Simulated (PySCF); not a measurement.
```xyz
6

W     0.0084   -0.0084   -0.0601
O     0.9412    1.0788    0.9606
O    -1.0788   -0.9412    0.9606
O     1.0774   -1.0774   -0.9564
O    -1.0448    1.0448   -1.3286
H    -1.6624    1.6624   -0.9170
```

Core potentials replace the inner electrons of W.

Theory: PySCF 2.14.0, RKS r2SCAN, W def2-SVP with ECP60, O def2-SVP, H def2-SVP; non-relativistic Hamiltonian with scalar-relativistic core potentials where named; density fitting.

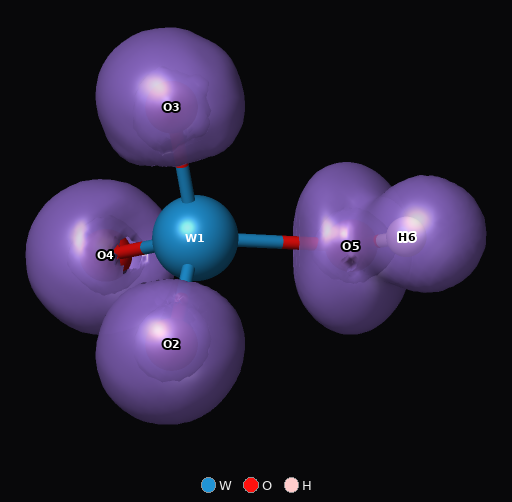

HO$_{4}$W (charge −1). Isosurface of the electron localisation function at 0.75 (purple), seen from one side. Core shells and regions of very low density are left out.

> Identify the bonds, lone pairs and shells in this picture.

The ELF exceeds this value in three regions wrapped around O (the valence shell of each) and one joined region spread over several atoms (H, O), in which their bonds and any lone pairs are merged.

Values along some short contacts:
W–O (1.76 Å): the ELF peaks at about 0.75 in the valence shell of O, 0.5 Å from its nucleus, and drops to about 0.35 between the two atoms. O–H (0.97 Å): the ELF climbs to about 1 towards the hydrogen, as it does in any bond to H: a covalent bond by its length.

Run time: the PySCF run behind this (6 atoms in its input) took 22 s of wall time on 2 threads of Arm Neoverse V1. The host was shared with other jobs.
